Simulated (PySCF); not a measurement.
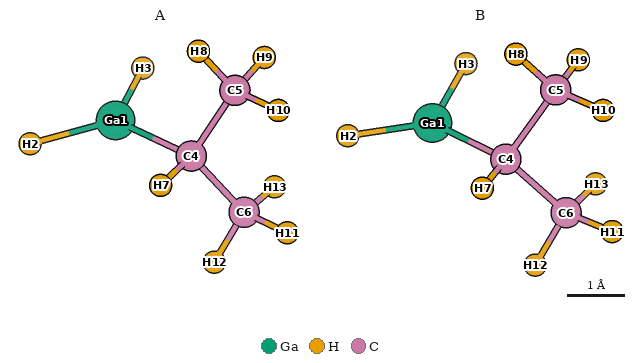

Two geometries of C3H9Ga, drawn at one scale. One is the start of a relaxation, the other its converged end. Style: ball-and-stick. Shown at a tilt.

Computed with PBE0-D3(BJ)/def2-SVP geometry optimisation, gas phase in PySCF. 

Which of the two is the end point?

Answer. Structure A is the relaxed one. The start comes from GFN2-xTB. Its atoms were then displaced at random by about 0.03 Å. The largest move after the best rigid fit is that of H2, 0.20 Å. By element the largest moves are H 0.20 Å, C 0.13 Å, Ga 0.09 Å. Some distances before and after: Ga1–H3 1.719 → 1.580 Å, C4–C5 1.621 → 1.527 Å, C4–C6 1.596 → 1.529 Å, Ga1–H2 1.528 → 1.578 Å. Bond angles that change, for instance: H2–Ga1–C4 131.1° → 122.6°, H8–C5–H10 114.8° → 107.1°, Ga1–C4–H7 115.1° → 107.4°. The energy falls by 51.7 kJ/mol in 7 geometry steps. Cost: 45 s on 1 thread of Arm Neoverse V1, on a shared host.
